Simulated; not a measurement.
# States layer by layer in 2H-MoS₂ under honeycomb GeC

The density of states of 2H-MoS₂ under honeycomb GeC, projected onto the atoms of each layer (PBE-D3(BJ), 90 × 90 k-points in the plane). Symbols along the top name the layers, the dashed line is the valence edge. The brightest or darkest 1 % of values share one colour.

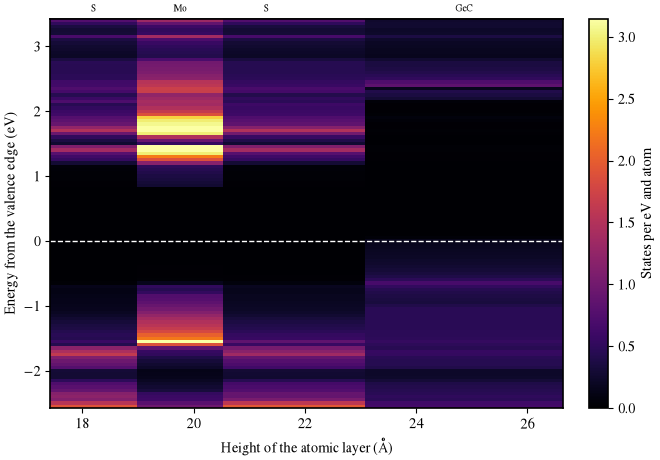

On this mesh of k-points the gap is 0.78 eV, and no layer has states in it. In the top 1 eV of the valence band the GeC layer at 24.9 Å has the most states per atom (0.31 per eV), in the lowest 1 eV of the conduction band the Mo layer at 19.8 Å (1.88). Both sheets share one cell in the plane, so at least one of them is strained.

Unless a measurement is named, the values are calculated.

Measured cost: 5.7 min on 4 threads of Arm Neoverse V1, shared host (SCF, bands and DOS, PBE-D3(BJ), GeMoCS2, 5 atoms, k-mesh 90×90×1, cutoff 420 eV).
